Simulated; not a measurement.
**One crystal, many levels of theory: TeWS (2H monolayer (Janus))**

Wanted: a ladder of band gaps for TeWS (2H monolayer (Janus)), from density functionals to G0W0.

Calculated with an electronic-structure code; density functionals, hybrids and G0W0, plane waves, PAW.

### Step 1. Set-up

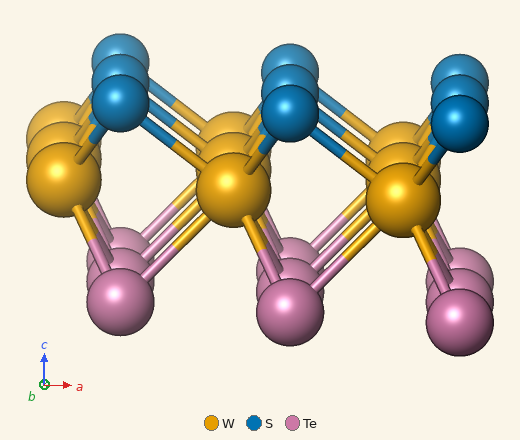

The cell as given, nearly edge on (tungsten orange, sulfur blue, tellurium pink). 3×3×1 cells are drawn.

The cell holds 3 atoms: 1 W, 1 S and 1 Te. Cell: a = 3.317 Å, b = 3.317 Å, c = 30.000 Å, α = 90.0°, β = 90.0°, γ = 120.0°. Vacuum lies along c.

The structure was relaxed with PBEsol. The runs that relaxed it are not among those shown. Spin-orbit coupling is left out unless a step names it. The Coulomb interaction is cut off across the vacuum.

The logs state that the PAW files were generated under PBE.

### Step 2. PBEsol on the 6×6×1 mesh

Levels along a band path and on the mesh show where this functional puts the band edges.

This step: DFT, PBEsol, plane waves, PAW; PAW set soft_1.

input.yaml reads:

```yaml
crystal:
  lattice:
    - [3.3167093228, 0.0, 0.0]
    - [-1.6583546614, 2.8723545305, 0.0]
    - [0.0, 0.0, 30.0]
  atoms:
    - { symbol: W, position: [0.3333333333, 0.6666666667, 0.5071411286] }
    - { symbol: S, position: [0.6666666667, 0.3333333333, 0.5563709437] }
    - { symbol: Te, position: [0.6666666667, 0.3333333333, 0.4436290563] }
  periodic: [true, true, false]
kpoints:
  mp_grid: { grid: [6, 6, 1] }
  band_path:
    path:
      - [0, 0, 0]
      - [0.5, 0, 0]
      - [0.3333333333333, 0.3333333333333, 0]
      - [0, 0, 0]
    npoints: 10
hamiltonian:
  xc: pbesol
  pseudopotentials: { kind: paw, paw: { folder: soft_1 }, xc_functional: pbe }
scf:
  occupations: { method: fermi_dirac, width: 0.02 }
  n_extra_bands: 5
output:
  eigenvalues: true
  write_density: true
  write_potential: true
  elf: true
  volumetric_format: npy
```

Run with:

```
> dft run input.yaml --threads 4 --pin off --max-ram 17510MiB --backend cpu --events-out ev --progress --plain --runs-dir out
```

Numbers of over 12 decimals in the logs are rounded to 6 here.

The log of the run:

```text
scf.n_extra_bands = 5 over 18 filled bands (N_el = 36.0): the run solves 23 bands
Engine: dft, aarch64-unknown-linux-gnu
Pseudopotentials: kind: paw
Pseudopotential: W, paw, valence charge 14, recommended cutoff 420 eV (normal), soft_1/W.paw
Pseudopotential: S, paw, valence charge 6, recommended cutoff 420 eV (normal), soft_1/S.paw
Pseudopotential: Te, paw, valence charge 16, recommended cutoff 420 eV (normal), soft_1/Te.paw
Functional definition: PBEsol
  exchange = pbesol_x
  correlation = pbesol_c
Crystal: 3 atoms, lattice volume = 285.803 Å³
Basis set: ecut = 420 eV, 5657 PW (Γ)
Bands: 23, of which v1, the nominal top of the filled ones, is band 18 counted from 1 (17 counted from 0)
Symmetry: 6 space group operations
Space group: P3m1 (ITA 156), of the structure as read, at distance tolerance 6.6e-5 Å
k-points: 7 of 36 (time reversal used)
Non-local potential: W, projectors of the file, l = 0: 3, l = 1: 2, l = 2: 2, l = 3: 1
Non-local potential: S, projectors of the file, l = 0: 2, l = 1: 2, l = 2: 1
Non-local potential: Te, projectors of the file, l = 0: 2, l = 1: 2, l = 2: 2, l = 3: 1
PAW form: soft (Blöchl's): semilocal exchange-correlation on the pseudo side does not see the compensation charge
PAW frozen core: W, regenerated for the run's functional, and the local potential with it (the file was generated under x = pbe(κ = 0.804, μ = 0.219515), c = pbe(β = 0.066725))
PAW frozen core: S, regenerated for the run's functional, and the local potential with it (the file was generated under x = pbe(κ = 0.804, μ = 0.219515), c = pbe(β = 0.066725))
PAW frozen core: Te, regenerated for the run's functional, and the local potential with it (the file was generated under x = pbe(κ = 0.804, μ = 0.219515), c = pbe(β = 0.066725))
PAW one-centre angular grid: W, 590 points (default); XC on 64 Gauss nodes
PAW one-centre angular grid: S, 110 points (default); XC on 64 Gauss nodes
PAW one-centre angular grid: Te, 590 points (default); XC on 64 Gauss nodes
Initial density: superposition of atomic densities (neutral atoms: chi_scale 0, normalization atom)
Initial wavefunctions: pseudopotential atomic-orbital guess
Functional: x = pbesol(κ = 0.804, μ = 0.123457), c = pbesol(β = 0.046)
SCF iter   1: F=—  HF=-18045.850232 eV  |F-HF|=—  |Δ(HF+E_count)|=         —  Δρ=1.70e-2  dr2=3.59e0  ethr=3.10e-3  ⟨swp⟩=18.4  Hψ=1554  notcnv=0
preconditioner: auto → Resta (q_TF=auto, 1.932 Å⁻¹)  ε∞=2.1  [insulator: Δε(μ)=1.354 eV  Ē_g=8.748 eV  σ=0.020 eV  W_gap=1.00  n_scr=18 (ndim 8)  ℏωp=9.3 eV  f_vac=0.748  D(μ)=0.00/eV (n_scr^D=0)  ε∞_Penn≈2.1  vacuum switching on, ρ_ref=5.6e-3 e/Å³]
SCF iter   2: F=—  HF=-18046.162971 eV  |F-HF|=—  |Δ(HF+E_count)|=   3.13e-1  Δρ=1.69e-2  dr2=1.03e1  ethr=3.10e-3  ⟨swp⟩=6.1  Hψ=516  notcnv=0  defer=7  recentre
SCF iter   3: F=—  HF=-18045.457177 eV  |F-HF|=—  |Δ(HF+E_count)|=   7.06e-1  Δρ=1.05e-2  dr2=1.02e0  ethr=3.10e-3  ⟨swp⟩=5.3  Hψ=432  notcnv=0  defer=5
SCF iter   4: F=—  HF=-18045.299959 eV  |F-HF|=—  |Δ(HF+E_count)|=   1.57e-1  Δρ=2.91e-3  dr2=2.37e-2  ethr=2.84e-3  ⟨swp⟩=3.7  Hψ=291  notcnv=0  defer=6
SCF iter   5: F=—  HF=-18045.304654 eV  |F-HF|=—  |Δ(HF+E_count)|=   4.70e-3  Δρ=1.32e-3  dr2=8.78e-3  ethr=6.59e-5  ⟨swp⟩=4.3  Hψ=439  notcnv=0  defer=7
SCF iter   6: F=—  HF=-18045.302722 eV  |F-HF|=—  |Δ(HF+E_count)|=   1.93e-3  Δρ=4.06e-4  dr2=3.88e-4  ethr=2.44e-5  ⟨swp⟩=3.7  Hψ=367  notcnv=0  defer=7
SCF iter   7: F=—  HF=-18045.302885 eV  |F-HF|=—  |Δ(HF+E_count)|=   1.63e-4  Δρ=1.39e-4  dr2=6.21e-5  ethr=1.08e-6  ⟨swp⟩=2.9  Hψ=299  notcnv=0  defer=7
SCF iter   8: F=—  HF=-18045.302884 eV  |F-HF|=—  |Δ(HF+E_count)|=   1.57e-6  Δρ=6.50e-5  dr2=1.50e-5  ethr=1.72e-7  ⟨swp⟩=3.1  Hψ=359  notcnv=0  defer=7
SCF iter   9: F=—  HF=-18045.302887 eV  |F-HF|=—  |Δ(HF+E_count)|=   3.16e-6  Δρ=1.46e-5  dr2=1.46e-6  ethr=4.17e-8  ⟨swp⟩=4.3  Hψ=363  notcnv=0  defer=7
SCF iter  10: F=—  HF=-18045.302888 eV  |F-HF|=—  |Δ(HF+E_count)|=   8.29e-7  Δρ=4.64e-6  dr2=1.08e-7  ethr=4.06e-9  ⟨swp⟩=3.4  Hψ=308  notcnv=0  defer=7
SCF iter  11: F=-18045.302888 eV  HF=-18045.302888 eV  |F-HF|=8.26e-9  |Δ(HF+E_count)|=   1.32e-7  Δρ=2.37e-6  dr2=2.15e-8  ethr=2.78e-10  ⟨swp⟩=16.0  Hψ=672  notcnv=0
SCF 1 converged in 11 iterations: F = -18045.302888 eV  dr2 = 2.15e-8
[...]
NSCF: frozen V_eff on 31 k-points
WARN: The output density's exchange-correlation potential varies sharply where the density is thin. Do not read a vacuum level from v_tot or v_xc, or from such a field of the output density. On a cell that repeats whose density bears no net charge and no dipole along the vacuum's axis use v_es (v_loc + v_h of the components); under efield.dipole_correction with no amplitude use v_es + v_field, which holds any externa [...]
SCF converged after 11 iterations
Free energy (F): -18045.302888 eV
Harris-Foulkes:  -18045.302888 eV  (|F-HF|=8.26e-9)
Internal energy: -18045.302888 eV  (E = F + TS)
E sigma→0 (E₀):  -18045.302888 eV
Fermi energy:    -4.421524 eV
--- Per-component energies (eV) ---
  E_band       = -1020.300585
  E_kinetic    = 702.419082
  E_local      = -75207.004006  (includes V_loc(G=0)·N_el)
  E_nonlocal   = 81.377896
  E_hartree    = 37195.640520
  E_xc         = -476.040954
  E_vxc        = -416.459500  (∫ρ·V_xc dr)
  E_paw        = -13638.078528  (= ΣΔE_a)
  E_vpaw       = -571.893034  (= ΣTr[D̂ρ^β])
  E_aug_tail   = 0.000231  (compensation charges beyond the density's cutoff)
  E_ewald      = 33295.724253
  E_core_change = 0.658618  (= ΣΔE_core)
  E_smearing   = -0.000000  (= −TS)
  E_closure    = -0.000000  (closes the sum)
  Σ components = -18045.302888   (vs F -18045.302888, Δ=0.00e0)
--- Band table (eV; the first three rows and the last of 7) ---
  k-point 0: bands = [... 14 lower, -7.8830, -5.9751, -5.9751, -5.0863, -2.2812 (-2.2812°), -2.2812 (-2.2812°), -1.3575, -1.2203, ... 1 higher]
  k-point 1: bands = [... 14 lower, -7.8291, -6.6765, -6.2384, -5.3633, -2.9866, -2.3422, -2.2921, -1.3421, ... 1 higher]
  k-point 2: bands = [... 14 lower, -8.1107, -7.2800, -6.1789, -5.9948, -3.4579, -2.8332, -1.6653, -0.8762, ... 1 higher]
  k-point 6: bands = [... 14 lower, -8.7685, -8.6077, -7.2905, -5.3804, -3.6988, -2.6186, -1.6323, -0.3556, ... 1 higher]
  ° read free of the cell's end (the report's vacuum.weakly_bound_levels)
```

Elapsed: 3.6 s, on 4 threads of Arm Neoverse V2, shared host; peak memory 0.54 GiB; 13 s of CPU time.

The column dr2 measures how far the density is from self-consistency, as an energy; F and HF (Harris–Foulkes) agree once it is small.

Numbers from this step:

```yaml
filled_bands: 18
gap: 1.341 eV
valence_top_at: Γ
conduction_bottom_at: k = (0.200, 0.200, 0.000)
least_direct_gap: 1.682 eV
cell_height: 30.00 Å
thickness_between_outer_atoms: 3.382 Å
ionisation_potential_top_face: 5.774 eV
electron_affinity_top_face: 4.433 eV
```

Over mesh and path the gap is 1.341 eV, from k = Γ to k = (0.200, 0.200, 0.000). The least direct gap found is 1.682 eV, at k = (0.333, 0.333, 0.000). On the 6×6×1 mesh alone the same run gives 1.368 eV, so that mesh misses an edge of PBEsol: 1.368 − 1.341 = +0.027 eV. The program's warnings for this run: xc potential rough in thin density.

### Step 3. PBEsol+SOC on the 9×9×1 mesh

This run has two-component orbitals with spin-orbit coupling.

This step: DFT, PBEsol with spin-orbit coupling, plane waves, PAW; PAW set soft_1.

Changes to input.yaml since step 2:

```diff
@@ -11,3 +11,3 @@
 kpoints:
-  mp_grid: { grid: [6, 6, 1] }
+  mp_grid: { grid: [9, 9, 1] }
   band_path:
@@ -21,11 +21,10 @@
   xc: pbesol
-  pseudopotentials: { kind: paw, paw: { folder: soft_1 }, xc_functional: pbe }
+  pseudopotentials: { kind: paw_fr, paw: { folder: soft_1 }, xc_functional: pbe }
 scf:
-  occupations: { method: fermi_dirac, width: 0.02 }
-  n_extra_bands: 5
+  occupations: { method: fixed }
+  n_extra_bands: 10
+magnetization:
+  noncollinear: true
+  spin_orbit: true
 output:
   eigenvalues: true
-  write_density: true
-  write_potential: true
-  elf: true
-  volumetric_format: npy
```

The log of the run:

```text
[...]
non-collinear run that drives no moment, with spin-orbit: no starting moment large enough to seed its density (crystal.atoms[].spin), no starting occupations that ask for one, no magnetisation constraint and no magnetic field, so the semilocal B_xc is pinned to zero
Crystal: 3 atoms, lattice volume = 285.803 Å³
Basis set: ecut = 420 eV, 5657 PW (Γ)
Bands: 46, of which v1, the nominal top of the filled ones, is band 36 counted from 1 (35 counted from 0)
Symmetry: 6 space group operations + 6 with time reversal
[...]
k-points: 12 of 81 (time reversal used)
Projection manifold: j_resolved (fully-relativistic pseudo-atomic orbitals)
[...]
Absolute magnetization: 0.0000 μB (∫|m|)
  site 0: m = (+0.0000, +0.0000, +0.0000) μB, |m| = 0.0000 μB  (R = 1.00 Å)
  site 1: m = (+0.0000, +0.0000, +0.0000) μB, |m| = 0.0000 μB  (R = 1.00 Å)
  site 2: m = (+0.0000, +0.0000, +0.0000) μB, |m| = 0.0000 μB  (R = 1.11 Å)
Free energy (F): -18072.085456 eV
[...]
Internal energy: -18072.085456 eV  (E = F + TS)
E sigma→0 (E₀):  -18072.085456 eV
Fermi energy:    -5.037556 eV
[...]
--- Band table (eV; the first three rows and the last of 12) ---
  k-point 0: bands = [... 32 lower, -5.8576, -5.8576, -5.0376, -5.0376, -2.3053 (-2.3053°), -2.3053 (-2.3053°), -2.2497 (-2.2497°), -2.2497 (-2.2497°), ... 6 higher]
  k-point 1: bands = [... 32 lower, -6.1261, -6.0284, -5.1823, -5.0948, -2.6157, -2.4632 (-2.4632°), -2.2679 (-2.2679°), -2.2331 (-2.2331°), ... 6 higher]
  k-point 2: bands = [... 32 lower, -6.2811, -6.1590, -5.6754, -5.6060, -3.4763, -3.2795, -2.5713, -2.5391, ... 6 higher]
  k-point 11: bands = [... 32 lower, -7.3353, -7.2699, -5.5656, -5.1605, -3.7286, -3.6960, -2.5935, -2.5856, ... 6 higher]
  ° read free of the cell's end (the report's vacuum.weakly_bound_levels)
[key lines of the parts left out:]
SCF converged after 10 iterations
Magnetization: |M| = 0.0000 μB,  M = (+0.0000, +0.0000, +0.0000) μB
```

Run time: 25 s. Hardware: 4 threads; peak memory 1.3 GiB.

This step gave:

| Property | Result |
| --- | --- |
| filled bands | 36 |
| gap | 1.208 eV |
| valence top at | k = (0.050, 0.000, 0.000) |
| conduction bottom at | k = (0.200, 0.200, 0.000) |
| least direct gap | 1.432 eV |
| cell height | 30.00 Å |
| thickness between outer atoms | 3.382 Å |
| ionisation potential (top face) | 5.716 eV |
| electron affinity (top face) | 4.508 eV |

Over mesh and path the gap is 1.208 eV, from k = (0.050, 0.000, 0.000) to k = (0.200, 0.200, 0.000). The least direct gap found is 1.432 eV, at k = (0.333, 0.333, 0.000). On the 9×9×1 mesh alone the same run gives 1.291 eV, so that mesh misses an edge of PBEsol+SOC: 1.291 − 1.208 = +0.083 eV. PBEsol+SOC against PBEsol: 1.208 − 1.341 = −0.133 eV. The runs also differ in mesh (6×6×1 and 9×9×1), and the valence top lies at another k point, so how much of this comes from spin-orbit coupling alone is not known.

### Step 4. HSE06 on the 6×6×1 mesh

HSE06 mixes in a quarter of exact exchange at short range.

This step: DFT, HSE06, plane waves, PAW; PAW set soft_1.

input.yaml, the sections that differ from step 3:

```yaml
kpoints:
  mp_grid: { grid: [6, 6, 1] }
  band_path:
    path:
      - [0.0, 0.0, 0.0]
      - [0.5, 0.0, 0.0]
      - [0.3333333333, 0.3333333333, 0.0]
      - [0.2, 0.2, 0.0]
    npoints: 1
hamiltonian:
  xc: hse06
  pseudopotentials: { kind: paw, paw: { folder: soft_1 } }
scf:
  occupations: { method: fixed }
  n_extra_bands: 5
  convergence: { dr2_threshold: 1.0e-10 }
# crystal, output: as in step 3
# magnetization: removed
```

The log of the run:

```text
[...]
davidson cushion auto → on  (no smearing: the cushion is to keep the highest requested band from converging to the state above it; pin scf.eigensolver.cushion to override)
Crystal: 3 atoms, lattice volume = 285.803 Å³
Basis set: ecut = 420 eV, 5657 PW (Γ)
Bands: 23, of which v1, the nominal top of the filled ones, is band 18 counted from 1 (17 counted from 0)
Symmetry: 6 space group operations
[...]
k-points: 7 of 36 (time reversal used)
[...]
k-point 0: bands = [... 14 lower, -8.5636, -6.4000, -6.4000, -5.4145, -1.9282, -1.9282, -1.3013, -0.8465, ... 1 higher]
  k-point 1: bands = [... 14 lower, -8.5174, -7.1959, -6.6982, -5.7537, -2.7287, -1.9862, -1.9619, -0.9224, ... 1 higher]
  k-point 2: bands = [... 14 lower, -8.8535, -7.9049, -6.6615, -6.4676, -3.2232, -2.5600, -1.2341, -0.3759, ... 1 higher]
  k-point 6: bands = [... 14 lower, -9.6111, -9.3918, -7.9684, -5.6770, -3.5046, -2.3160, -1.2166, 0.1358, ... 1 higher]
  the weakly bound empty levels are not read free of the cell's end (exact_exchange)
[key lines of the parts left out:]
Free energy (F): -18274.992378 eV
Fermi energy:    -5.414454 eV
```

The job ended after 52 s (4 threads; peak memory 3.9 GiB).

This step gave:

```
gap                             : 1.851 eV
valence top at                  : Γ
conduction bottom at            : k = (0.200, 0.200, 0.000)
least direct gap                : 2.172 eV
ionisation potential (top face) : 6.172 eV
electron affinity (top face)    : 4.321 eV
exact-exchange fraction         : 0.25
```

Over mesh and listed points the gap is 1.851 eV, from k = Γ to k = (0.200, 0.200, 0.000). The least direct gap found is 2.172 eV, at k = (0.333, 0.333, 0.000). On the 6×6×1 mesh alone the same run gives 1.888 eV, so that mesh misses an edge of HSE06: 1.888 − 1.851 = +0.037 eV. HSE06 against PBEsol: 1.851 − 1.341 = +0.510 eV, with the same mesh, files and cutoff, and both edges at the same k points.

### Step 5. PBE0 on the 6×6×1 mesh

PBE0 mixes in a quarter of exact exchange at all distances.

This step: DFT, PBE0, plane waves, PAW; PAW set soft_1.

Changes to input.yaml since step 4:

```diff
@@ -20,3 +20,3 @@
 hamiltonian:
-  xc: hse06
+  xc: pbe0
   pseudopotentials: { kind: paw, paw: { folder: soft_1 } }
@@ -25,4 +25,7 @@
   n_extra_bands: 5
-  convergence: { dr2_threshold: 1.0e-10 }
 output:
   eigenvalues: true
+  write_density: true
+  write_potential: true
+  elf: true
+  volumetric_format: npy
```

The log of the run:

```text
[...]
Crystal: 3 atoms, lattice volume = 285.803 Å³
Basis set: ecut = 420 eV, 5657 PW (Γ)
Bands: 23, of which v1, the nominal top of the filled ones, is band 18 counted from 1 (17 counted from 0)
Symmetry: 6 space group operations
[...]
k-points: 7 of 36 (time reversal used)
[...]
k-point 0: bands = [... 14 lower, -8.9620, -6.7530, -6.7530, -5.7632, -1.5754, -1.5754, -1.0652, -0.4720, ... 1 higher]
  k-point 1: bands = [... 14 lower, -8.9133, -7.5560, -7.0584, -6.1081, -2.3841, -1.6298, -1.6060, -0.5494, ... 1 higher]
  k-point 2: bands = [... 14 lower, -9.2406, -8.2844, -7.0371, -6.8222, -2.8714, -2.2099, -0.8646, 0.0050, ... 1 higher]
  k-point 6: bands = [... 14 lower, -10.0098, -9.7865, -8.3463, -6.0125, -3.1797, -1.9627, -0.8344, 0.5015, ... 1 higher]
  the weakly bound empty levels are not read free of the cell's end (exact_exchange)
[key lines of the parts left out:]
Free energy (F): -18271.860148 eV
Fermi energy:    -5.763234 eV
```

Run time: 52 s. Hardware: 4 threads; peak memory 3.9 GiB.

This step gave:

```yaml
gap: 2.533 eV
valence_top_at: Γ
conduction_bottom_at: k = (0.200, 0.200, 0.000)
least_direct_gap: 2.833 eV
ionisation_potential_top_face: 6.528 eV
electron_affinity_top_face: 3.995 eV
exact_exchange_fraction: 0.25
```

Over mesh and listed points the gap is 2.533 eV, from k = Γ to k = (0.200, 0.200, 0.000). The least direct gap found is 2.833 eV, at k = (0.333, 0.333, 0.000). On the 6×6×1 mesh alone the same run gives 2.569 eV, so that mesh misses an edge of PBE0: 2.569 − 2.533 = +0.036 eV. PBE0 against HSE06: 2.533 − 1.851 = +0.682 eV, with the same mesh, files and cutoff, and both edges at the same k points. The program's warnings for this run: xc potential rough in thin density.

### Step 6. G0W0@PBEsol, 6×6×1 mesh, 554 empty bands, screening to 90 eV, PAW set soft_1 files

G0W0 replaces the xc potential by a self-energy built once from the orbitals of the start. Levels are corrected in the window of bands that the input names, at points of the mesh.

This step: G0W0 on PBEsol, plane waves, PAW; PAW set soft_1.

input.yaml reads:

```yaml
crystal:
  lattice:
    - [3.3167093228, 0.0, 0.0]
    - [-1.6583546614, 2.8723545305, 0.0]
    - [0.0, 0.0, 30.0]
  atoms:
    - { symbol: W, position: [0.3333333333, 0.6666666667, 0.5071411286] }
    - { symbol: S, position: [0.6666666667, 0.3333333333, 0.5563709437] }
    - { symbol: Te, position: [0.6666666667, 0.3333333333, 0.4436290563] }
  periodic: [true, true, false]
kpoints:
  mp_grid: { grid: [6, 6, 1] }
hamiltonian:
  xc: pbesol
  pseudopotentials: { kind: paw, paw: { folder: soft_1 }, xc_functional: pbe }
scf:
  occupations: { method: fixed }
  convergence: { dr2_threshold: 1.0e-10 }
gw:
  n_empty_bands: 554
  ecut_chi: 90.0
  qp_bands: [v2, c2]
  qp_kpoints: band_edges
  screening: { model: contour_deformation }
```

The log of the run:

```text
[...]
Crystal: 3 atoms, lattice volume = 285.803 Å³
Basis set: ecut = 420 eV, 5657 PW (Γ)
Bands: 22, of which v1, the nominal top of the filled ones, is band 18 counted from 1 (17 counted from 0)
Symmetry: 6 space group operations
[...]
k-points: 7 of 36 (time reversal used)
[...]
1    20     -2.3419   -13.2235    -4.1003   -17.8573  0.7237    -1.7976    -1.8085  root
[...]
6    17     -7.2902   -18.8660     2.1520   -16.3259  0.7064    -7.6794    -7.6782  root
     6    18     -5.3801   -17.8174     0.3418   -17.3425  0.7273    -5.5136    -5.5132  root
     6    19     -3.6985   -15.2265    -3.7347   -19.5152  0.7206    -3.1355    -3.1446  root
     6    20     -2.6183   -13.0126    -3.9297   -17.4595  0.7270    -2.0911    -2.1011  root
[key lines of the parts left out:]
SCF converged after 14 iterations
Free energy (F): -18045.302888 eV
Fermi energy:    -5.085951 eV
```

It took 5.7 min on 4 threads; peak memory 5.6 GiB; 22 min of CPU time.

This step gave:

```yaml
bands_summed: 572
plane_waves_in_the_screening_matrix: 593
g0w0_gap_over_the_corrected_points: 2.074 eV
k_of_the_valence_top: 0, 0, 0
k_of_the_conduction_bottom: 0.1667, 0.1667, 0
starting_gap_on_the_mesh: 1.368 eV
z_at_the_valence_top: 0.7231
z_at_the_conduction_bottom: 0.7365
least_direct_g0w0_gap_over_the_corrected_points: 2.369 eV
```

Over all 7 irreducible mesh points the G0W0 gap is 2.074 eV, from k = Γ to k = (0.167, 0.167, 0.000). The PBEsol gap of this run on the mesh is 1.368 eV. The two states that bound the G0W0 gap lie that far apart at the start, so the correction of the gap is 2.074 − 1.368 = +0.706 eV.

(Continued in part 2 of 2.)

[Paths, hosts, dates, memory and timing lines, banners, echoed tables and standing remarks are left out of the program output.]

[Logs are printed without paths, hosts, clocks, repeated set-up lines and the standing remarks that a program may print on its own settings, such as how far it seeks lower states.]

[Runs of the session that timed out or met a known fault of the program may be left out.]

[Cells called generated may have been cut or substituted from an entry of the Crystallography Open Database or the Materials Project.]

[Hosts, paths, dates, database ids (printed as entryN), source tags and the programs' standing remarks are cut or masked in the printed files.]
